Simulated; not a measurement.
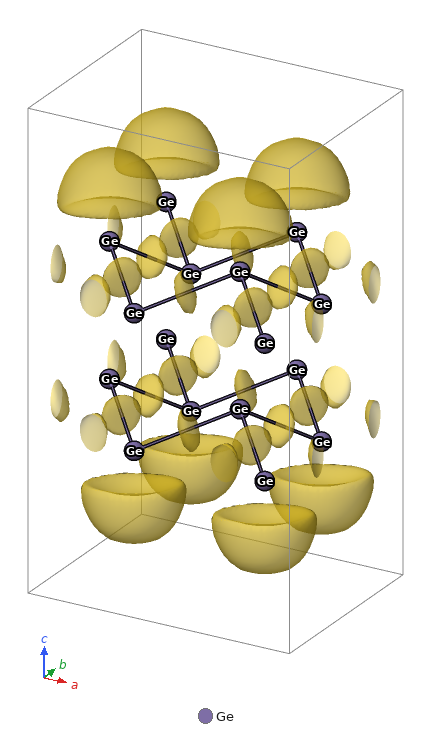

Figure. Ge (slab). Isosurface of the electron localisation function at 0.65 (yellow), seen slightly off an axis. Only the valence region is drawn (cores and ρ < 0.01 e/Å³ removed). Sticks mark near contacts.

A point of a scan over the structure, not its minimum; PAW files of the earlier set (soft_1).

Computed with an electronic-structure code, DFT PBE+D3(BJ), scalar-relativistic, plane waves, PAW.

Core electrons are frozen (PAW), and the valence fields are smoothed inside the atomic spheres.

Input file:

```
crystal:
  lattice:
    - [4.0226895311, 0.0, 0.0]
    - [-2.0113447656, 3.4837513255, 0.0]
    - [0.0, 0.0, 18.8685220517]
  atoms:
    - { symbol: Ge, position: [0.3333333333, 0.6666666667, 0.2932651717] }
    - { symbol: Ge, position: [0.6666666667, 0.3333333333, 0.2384924472] }
    - { symbol: Ge, position: [0.3333333333, 1.6666666667, 0.4482404262] }
    - { symbol: Ge, position: [0.6666666667, 1.3333333333, 0.39344936] }
basis:
  ecutwfc: 420
kpoints:
  mp_grid: { grid: [9, 9, 1] }
hamiltonian:
  xc: pbe
  pseudopotentials: { kind: paw, paw: { folder: soft_1 } }
  dispersion: d3bj
scf:
  occupations: { method: gaussian, width: 0.1 }
output:
  forces: true
  eigenvalues: true
  write_density: true
  write_potential: true
  elf: true
  volumetric_format: npy
relax:
  adjacent_minimum: "off"
  f_tol: 0.003
  max_steps: 20
  constraints: [{ site: 1 }, { sites: [0, 2, 3], fix: xy }]
efield:
  axis: 3
  dipole_correction: true
  ramp_width: 0.04
```

Launched as:

```sh
dft run input.yaml --threads 1 --pin off --max-ram 3072MiB --backend cpu --events-out ev --progress --plain --runs-dir out
```

What do the ELF domains correspond to?

The ELF exceeds this value in six regions between bonded Ge–Ge atoms and two lobes on Ge, pointing away from the bonds (lone pairs), counted in one cell of 4 atoms. Counts are for one cell; the picture repeats the cell along the surface. Profiles from the grid: Ge–Ge (2.55 Å): the ELF peaks at about 0.70 between the atoms.

Metal or insulator at this level of theory?

It is gapless in this calculation (a metal or semimetal).

Time and hardware: a run of the PBE+D3(BJ) relaxation behind this (4 atoms in its input) took 52 s on one thread of Arm Neoverse V1, with a peak memory of 0.42 GiB. The host was shared with other jobs. The program was a development build.
